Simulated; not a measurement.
# A CdS/MgSe heterostructure: alignment and tunnelling, part 4 of 5

Wanted: offsets, T(E) and decay with thickness for CdS/MgSe. The lead is CdS zinc blende(001) and the layer set into it MgSe zinc blende(001), on a common net of side 4.243 Å (+1.0 % and +0.0 % against typed lattice constants near PBE's). Layer spacings come from each crystal relaxed along the normal on that net, and the joins take bond lengths estimated from both crystals. The first steps treat the bulk crystals alone. r2SCAN has lattice constants of its own, so the true strain differs.

r2SCAN DFT, plane waves, PAW files (the session's first sound run).

So far. Step 9 (Transmission through the layer, stack CdS 12 / MgSe 10 …): At the listed wavevectors the lead's channels close after +0.06 eV and open again at +1.56 eV (grid energies). At +1.76 eV, 0.2 eV over the upper of these grid energies, the mean transmission is 0.0046, and at -0.14 eV it is 0.11. In the worse lead the potential repeats within 8.8 meV, which the program lets pass. Step 11 (Band offsets): The valence offset is -0.39 eV.

**13. Relaxing the interfaces**

This step: r2SCAN DFT, plane waves, PAW files.

The stack is relaxed at a fixed cell, since the spacings at the joins were only estimated. The total length stays as laid. The atoms in the middle of the lead are held.

Contents of input.yaml:

```yaml
crystal:
  lattice:
    - [4.243, 0.0, 0.0]
    - [0.0, 4.243, 0.0]
    - [2.1215, 2.1215, 31.7351479665]
  atoms:
    - { symbol: Cd, position: [0.0, 0.0, 0.0] }
    - { symbol: S, position: [0.4775913266, -0.0224086734, 0.0448173468] }
    - { symbol: Cd, position: [0.4551826532, 0.4551826532, 0.0896346937] }
    - { symbol: S, position: [-0.0672260202, 0.4327739798, 0.1344520405] }
    - { symbol: Cd, position: [-0.0896346937, -0.0896346937, 0.1792693873] }
    - { symbol: S, position: [0.3879566329, -0.1120433671, 0.2240867341] }
    - { symbol: Cd, position: [0.3655479595, 0.3655479595, 0.268904081] }
    - { symbol: S, position: [-0.1568607139, 0.3431392861, 0.3137214278] }
    - { symbol: Cd, position: [-0.1792693873, -0.1792693873, 0.3585387746] }
    - { symbol: S, position: [0.2983219393, -0.2016780607, 0.4033561215] }
    - { symbol: Cd, position: [0.2759132659, 0.2759132659, 0.4481734683] }
    - { symbol: S, position: [-0.2464954076, 0.2535045924, 0.4929908151] }
    - { symbol: Mg, position: [-0.2666401159, -0.2666401159, 0.5332802319] }
    - { symbol: Se, position: [0.2102313752, -0.2897686248, 0.5795372496] }
    - { symbol: Mg, position: [0.1871028663, 0.1871028663, 0.6257942673] }
    - { symbol: Se, position: [-0.3360256425, 0.1639743575, 0.672051285] }
    - { symbol: Mg, position: [-0.3591541514, -0.3591541514, 0.7183083028] }
    - { symbol: Se, position: [0.1177173398, -0.3822826602, 0.7645653205] }
    - { symbol: Mg, position: [0.0945888309, 0.0945888309, 0.8108223382] }
    - { symbol: Se, position: [-0.428539678, 0.071460322, 0.8570793559] }
    - { symbol: Mg, position: [-0.4516681868, -0.4516681868, 0.9033363736] }
    - { symbol: Se, position: [0.0252033043, -0.4747966957, 0.9495933913] }
kpoints:
  mp_grid: { grid: [6, 6, 1] }
scf:
  occupations: { method: fixed }
  max_iter: 120
hamiltonian:
  xc: r2scan
relax:
  f_tol: 0.03
  max_steps: 40
  constraints: [{ sites: [2, 3, 4, 5, 6, 7, 8, 9] }]
output:
  forces: true
```

Run with:

```console
$ dft run input.yaml --threads 4 --pin off --max-ram 10240MiB --backend cpu --events-out ev --progress --plain --runs-dir out
```

Numbers of over 12 decimals in the logs are rounded to 6 here.

The log of the run:

```text
[...]
Crystal: 22 atoms, lattice volume = 571.329 Å³
Basis set: ecut = 500 eV, 14499 PW (Γ), exchange–correlation on 128×128×960 points (64 copies of the dense FFT grid, shifted against one another)
Bands: 172, of which v1, the nominal top of the filled ones, is band 143 counted from 1 (142 counted from 0)
Symmetry: 1 space group operations
k-points: 20 of 36 (time reversal used)
[...]
SCF iter   1: F=—  HF=-92090.910433 eV  |F-HF|=—  |Δ(HF+E_count)|=         —  Δρ=5.76e-3  dr2=2.14e-1  dr2_τ=1.30e-1  ethr=1.77e-3  ⟨swp⟩=4.8  Hψ=9753  notcnv=0  defer=522
[...]
SCF iter   6: F=-92091.064596 eV  HF=-92091.064596 eV  |F-HF|=6.19e-7  |Δ(HF+E_count)|=   2.66e-5  Δρ=2.34e-5  dr2=3.62e-6  dr2_τ=1.65e-7  ethr=7.87e-9  ⟨swp⟩=4.0  Hψ=10623  notcnv=0
SCF 1 converged in 6 iterations: F = -92091.064596 eV  dr2 = 3.62e-6
[...]
relax step   1: F+E_penalty+E_count = -92091.06459628 eV  Δ(F+E_penalty+E_count) = +0.000e0 eV  max|allowed force component| = 1.015e-1 eV/Å  Δτ_max = 0.0000 Å  (6 SCF iters, dr2 threshold 2.25e-5 eV, accepted)
[...]
SCF iter   7: F=-92091.065835 eV  HF=-92091.065835 eV  |F-HF|=2.18e-9  |Δ(HF+E_count)|=   1.59e-7  Δρ=1.62e-6  dr2=2.19e-8  dr2_τ=1.41e-9  ethr=3.50e-11  ⟨swp⟩=4.0  Hψ=10954  notcnv=0
SCF 2 converged in 7 iterations: F = -92091.065835 eV  dr2 = 2.19e-8
relax step   2: F+E_penalty+E_count = -92091.06583509 eV  Δ(F+E_penalty+E_count) = -1.239e-3 eV  max|allowed force component| = 5.287e-2 eV/Å  Δτ_max = 0.0243 Å  (7 SCF iters, accepted)
SCF iter   1: F=—  HF=-92091.063505 eV  |F-HF|=—  |Δ(HF+E_count)|=         —  Δρ=3.22e-4  dr2=4.30e-4  dr2_τ=4.72e-3  ethr=1.33e-6  ⟨swp⟩=4.1  Hψ=7105  notcnv=0  defer=540
[...]
SCF iter   6: F=-92091.066207 eV  HF=-92091.066207 eV  |F-HF|=1.53e-9  |Δ(HF+E_count)|=   2.97e-8  Δρ=1.58e-6  dr2=2.37e-8  dr2_τ=5.23e-10  ethr=3.50e-11  ⟨swp⟩=4.0  Hψ=10786  notcnv=0
SCF 3 converged in 6 iterations: F = -92091.066207 eV  dr2 = 2.37e-8
relax step   3: F+E_penalty+E_count = -92091.06620684 eV  Δ(F+E_penalty+E_count) = -3.718e-4 eV  max|allowed force component| = 1.713e-3 eV/Å  Δτ_max = 0.0074 Å  (6 SCF iters, accepted)
[...]
SCF iter   2: F=-92091.066207 eV  HF=-92091.066207 eV  |F-HF|=3.43e-9  |Δ(HF+E_count)|=   3.67e-9  Δρ=9.62e-7  dr2=9.66e-9  dr2_τ=1.47e-10  ethr=8.29e-12  ⟨swp⟩=3.0  Hψ=8660  notcnv=0
SCF 4 converged in 2 iterations: F = -92091.066207 eV  dr2 = 9.66e-9
SCF converged after 2 iterations
Free energy (F): -92091.066207 eV
[...]
Internal energy: -92091.066207 eV  (E = F + TS)
E sigma→0 (E₀):  -92091.066207 eV
Fermi energy:    5.222452 eV
[...]
--- Forces (eV/Å), atoms counted from 1 ---
  atom   1  Cd     0.00000075    -0.00000138     0.00171628
  atom   2  S     -0.00000081    -0.00000020    -0.00040017
  atom   3  Cd     0.00000155    -0.00000054    -0.01017790
  atom   4  S      0.00000124     0.00000304     0.00592906
  atom   5  Cd     0.00000171    -0.00000172    -0.00777426
  atom   6  S     -0.00000466    -0.00000227     0.00795284
  atom   7  Cd     0.00000169    -0.00000169    -0.00831056
  atom   8  S     -0.00000255     0.00000218     0.00864976
  atom   9  Cd     0.00000166    -0.00000173    -0.00754190
  atom  10  S      0.00000006     0.00000198     0.00980920
  atom  11  Cd     0.00000061    -0.00000031    -0.00039659
  atom  12  S     -0.00000046     0.00000161    -0.00084500
  atom  13  Mg    -0.00000018    -0.00000058    -0.00014617
  atom  14  Se     0.00000022    -0.00000002     0.00081577
  atom  15  Mg     0.00000044    -0.00000027     0.00021344
  atom  16  Se     0.00000030    -0.00000016     0.00084266
  atom  17  Mg     0.00000043    -0.00000044    -0.00032883
  atom  18  Se     0.00000030    -0.00000036     0.00081372
  atom  19  Mg    -0.00000086     0.00000003    -0.00035679
  atom  20  Se     0.00000011    -0.00000045     0.00046527
  atom  21  Mg    -0.00000057     0.00000037     0.00002869
  atom  22  Se     0.00000003     0.00000094    -0.00099990
  max |Σ_I F_I| component: 4.14e-5 eV/Å
--- Relaxed structure (3 steps of the walk, 3 accepted, 0 SCFs on fresh bases) ---
  F+E_penalty+E_count = -92091.06620684 eV   max|allowed force component| = 1.713e-3 eV/Å
  atoms:
    - { symbol: Cd, position: [0.0001816, 0.000181006, -0.000363771] }
    - { symbol: S, position: [0.477633, -0.022367, 0.044733] }
    - { symbol: Cd, position: [0.45518265315, 0.45518265315, 0.089635] }
    - { symbol: S, position: [-0.067226, 0.43277397975, 0.134452] }
    - { symbol: Cd, position: [-0.089635, -0.089635, 0.179269] }
    - { symbol: S, position: [0.38795663295, -0.112043, 0.224087] }
    - { symbol: Cd, position: [0.365548, 0.365548, 0.268904] }
    - { symbol: S, position: [-0.156861, 0.3431392861, 0.313721] }
    - { symbol: Cd, position: [-0.179269, -0.179269, 0.358539] }
    - { symbol: S, position: [0.298322, -0.201678, 0.403356] }
    - { symbol: Cd, position: [0.275876, 0.275876, 0.448248] }
    - { symbol: S, position: [-0.246698, 0.253302, 0.493396] }
    - { symbol: Mg, position: [-0.266907, -0.266908, 0.533816] }
    - { symbol: Se, position: [0.210102, -0.289900, 0.579797] }
    - { symbol: Mg, position: [0.187015, 0.187014, 0.625971] }
    - { symbol: Se, position: [-0.336163, 0.163835, 0.672327] }
    - { symbol: Mg, position: [-0.359302, -0.359304, 0.718605] }
    - { symbol: Se, position: [0.117526, -0.382475, 0.764948] }
    - { symbol: Mg, position: [0.094387, 0.094385, 0.811226] }
    - { symbol: Se, position: [-0.428793, 0.071206, 0.857585] }
    - { symbol: Mg, position: [-0.451936, -0.451936, 0.903870] }
    - { symbol: Se, position: [0.025125, -0.474875, 0.949749] }
```

It took 3.7 min on 4 threads of Arm Neoverse V2, shared host; peak memory 4 GiB; 15 min of CPU time.

Relaxation path:

| step | energy less that of the first step (eV) | largest force component (eV/Å) |
| --- | --- | --- |
| 1 | 0.0000 | 0.1015 |
| 2 | -0.0012 | 0.0529 |
| 3 | -0.0016 | 0.0017 |

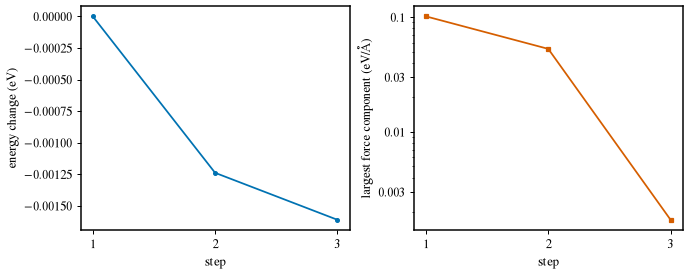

Energy and largest force along the relaxation.

The atoms that moved most (Å):

| atom | dx | dy | dz | length |
| --- | --- | --- | --- | --- |
| Mg13 | 0.000 | 0.000 | 0.017 | 0.017 |
| Mg21 | 0.000 | 0.000 | 0.017 | 0.017 |
| Se20 | 0.000 | 0.000 | 0.016 | 0.016 |
| S12 | 0.000 | 0.000 | 0.013 | 0.013 |
| Mg19 | 0.000 | 0.000 | 0.013 | 0.013 |
| Se18 | 0.000 | 0.000 | 0.012 | 0.012 |
| Cd1 | 0.000 | 0.000 | -0.012 | 0.012 |
| Mg17 | 0.000 | 0.000 | 0.009 | 0.009 |

Numbers from this step:

```
free energy  : -92091.0662 eV
Fermi energy : 5.222 eV
```

The largest force component on a free atom ends at 0.0017 eV/Å.

**14. T(E) with relaxed joins, stack CdS 12 / MgSe 10, barrier thickness 14.81 Å**

This step: r2SCAN DFT, plane waves, PAW files; ballistic transmission by layer matching, the first crystal as both leads.

T(E) again on the relaxed positions.

Contents of input.yaml:

```yaml
crystal:
  lattice:
    - [4.243, 0.0, 0.0]
    - [0.0, 4.243, 0.0]
    - [2.1215, 2.1215, 31.7351479665]
  atoms:
    - { symbol: Cd, position: [0.0001815995, 0.0001810062, -0.0003637709] }
    - { symbol: S, position: [0.4776329469, -0.0223666857, 0.0447334484] }
    - { symbol: Cd, position: [0.4551826532, 0.4551826532, 0.0896346937] }
    - { symbol: S, position: [-0.0672260202, 0.4327739798, 0.1344520405] }
    - { symbol: Cd, position: [-0.0896346937, -0.0896346937, 0.1792693873] }
    - { symbol: S, position: [0.387956633, -0.1120433671, 0.2240867341] }
    - { symbol: Cd, position: [0.3655479595, 0.3655479595, 0.268904081] }
    - { symbol: S, position: [-0.1568607139, 0.3431392861, 0.3137214278] }
    - { symbol: Cd, position: [-0.1792693873, -0.1792693873, 0.3585387746] }
    - { symbol: S, position: [0.2983219392, -0.2016780608, 0.4033561215] }
    - { symbol: Cd, position: [0.2758760228, 0.2758757085, 0.4482484277] }
    - { symbol: S, position: [-0.2466975984, 0.2533019347, 0.4933955868] }
    - { symbol: Mg, position: [-0.2669074596, -0.266908269, 0.5338158307] }
    - { symbol: Se, position: [0.2101017361, -0.2898996224, 0.5797974626] }
    - { symbol: Mg, position: [0.1870149171, 0.187013658, 0.6259708524] }
    - { symbol: Se, position: [-0.3361633734, 0.1638349218, 0.6723274624] }
    - { symbol: Mg, position: [-0.359302214, -0.3593036325, 0.7186045619] }
    - { symbol: Se, position: [0.1175262601, -0.382475342, 0.7649476668] }
    - { symbol: Mg, position: [0.0943867987, 0.0943854068, 0.811226213] }
    - { symbol: Se, position: [-0.4287925932, 0.0712061956, 0.857584962] }
    - { symbol: Mg, position: [-0.4519355242, -0.4519362897, 0.9038700471] }
    - { symbol: Se, position: [0.0251249465, -0.4748754633, 0.9497490916] }
kpoints:
  mp_grid: { grid: [6, 6, 1] }
scf:
  occupations: { method: fixed }
  max_iter: 120
hamiltonian:
  xc: r2scan
output:
  eigenvalues: true
  dos: null
  transmission:
    leads: [[5, 7]]
    kpoints: [[0.0, 0.0]]
    e_range: [-1.5, 3.4]
    de: 0.06
  write_potential: true
  write_density: true
  volumetric_format: npy
checkpoint:
  write: relaxed.run
  compress: false
  write_wavefunctions: false
```

The log of the run:

```text
Warning: the atoms were moved onto the symmetric positions of the space group found under crystal.symmetry.tolerance 1.0e-5 (fractional; no operation is sought that the atoms, as they stand in a round, miss by more than twice it, and no atom is moved by as much as it), and the run uses the moved positions. Before a round's move an operation carried an atom to 7.99e-6 Å from where it should land, the largest such dist [...]
[...]
Crystal: 22 atoms, lattice volume = 571.329 Å³
Basis set: ecut = 500 eV, 14499 PW (Γ), exchange–correlation on 128×128×960 points (64 copies of the dense FFT grid, shifted against one another)
Bands: 172, of which v1, the nominal top of the filled ones, is band 143 counted from 1 (142 counted from 0)
Symmetry: 1 space group operations
k-points: 20 of 36 (time reversal used)
[...]
SCF iter   1: F=—  HF=-92090.912117 eV  |F-HF|=—  |Δ(HF+E_count)|=         —  Δρ=5.75e-3  dr2=2.12e-1  dr2_τ=1.29e-1  ethr=1.77e-3  ⟨swp⟩=5.0  Hψ=10168  notcnv=0  defer=527
[...]
SCF iter   8: F=-92091.066207 eV  HF=-92091.066207 eV  |F-HF|=1.09e-8  |Δ(HF+E_count)|=   1.09e-7  Δρ=2.26e-6  dr2=4.03e-8  dr2_τ=1.53e-9  ethr=3.50e-11  ⟨swp⟩=12.6  Hψ=17460  notcnv=0
SCF 1 converged in 8 iterations: F = -92091.066207 eV  dr2 = 4.03e-8
[...]
transmission: 12 of 43 steps passed
transmission: 20 of 43 steps passed
[...]
transmission: 43 of 43 steps passed
SCF converged after 8 iterations
Free energy (F): -92091.066207 eV
[...]
Internal energy: -92091.066207 eV  (E = F + TS)
E sigma→0 (E₀):  -92091.066207 eV
Fermi energy:    5.222445 eV
[...]
--- Band table (eV; the first three rows and the last of 20) ---
  k-point 0: bands = [... 139 lower, 5.0073, 5.1406, 5.2223, 5.2224, 7.0789, 7.7974, 8.3070, 8.8912, ... 25 higher]
  k-point 1: bands = [... 139 lower, 4.9081, 5.0253, 5.0689, 5.0885, 7.8170, 8.1972, 8.7089, 9.2249, ... 25 higher]
  k-point 2: bands = [... 139 lower, 4.7366, 4.7509, 4.7584, 4.8350, 8.6878, 8.7562, 8.8529, 9.1200, ... 25 higher]
  k-point 19: bands = [... 139 lower, 3.7586, 3.7735, 3.7741, 3.7877, 8.9461, 9.0274, 9.2361, 9.4457, ... 25 higher]
--- Transmission ---
  basis      : 185 plane waves across, 43 finite elements along
  points     : 1, as listed
[...]
crystal 0  : S1Cd1, at the sites [5, 7], period 2.8446 Å, over 14.22 Å; its Hamiltonian steps by up to 11.7 meV
[...]
channels       : 0.000000e0 a spin
[...]
slowest decay  : 0.1192 /Å at (0.0000, 0.0000)
  junction   : crystal 0 to crystal 0, 8.59 to 37.48 Å
    transmission   : 0.000000e0 a spin
[...]
```

The job ended after 2 min (4 threads; peak memory 4.2 GiB).

This step gave:

```yaml
gap_on_the_k_mesh: 1.856 eV
potential_step_in_the_lower_lead: 11.7 meV
```

One spin. Transmission, mean over the listed wavevectors against energy, zero at the highest filled level on the SCF mesh:

| energy (eV) | transmission, mean over the listed wavevectors |
| --- | --- |
| -1.5000 | 0.910 |
| -1.3800 | 2.31 |
| -1.2600 | 1.56 |
| -1.1400 | 2.61 |
| -1.0200 | 1.88 |
| -0.7800 | 2.99 |
| -0.4800 | 2.11 |
| -0.2400 | 0.183 |
| 0.0000 | 0.0579 |
| 0.2400 | 0 |
| 0.4800 | 0 |
| 0.7200 | 0 |
| 1.0200 | 0 |
| 1.2600 | 0 |
| 1.5000 | 0 |
| 1.7400 | 0.00394 |
| 1.9800 | 0.00972 |
| 2.2200 | 0.0183 |
| 2.5200 | 0.0393 |
| 2.7600 | 0.0776 |
| 3.0000 | 0.171 |
| 3.2400 | 0.417 |

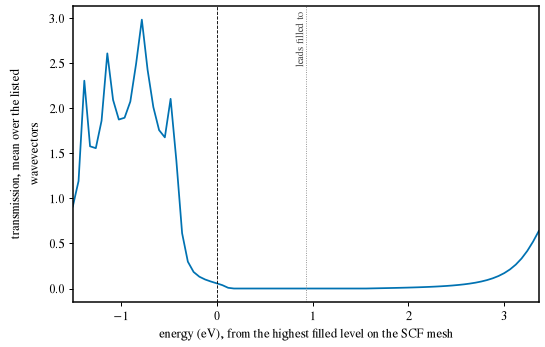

Transmission, mean over the listed wavevectors against energy.

At the listed wavevectors the lead's channels close after +0.12 eV and open again at +1.56 eV (grid energies). At +1.76 eV, 0.2 eV over the upper of these grid energies, the mean transmission is 0.0044, and at -0.08 eV it is 0.085. In the worse lead the potential repeats within 12 meV, which the program lets pass.

(Continued in part 5 of 5.)

[Logs are printed without paths, hosts, clocks, repeated set-up lines and the standing remarks that a program may print on its own settings, such as how far it seeks lower states.]

[Hosts, paths, dates, database ids (printed as entryN), source tags and the programs' standing remarks are cut or masked in the printed files.]
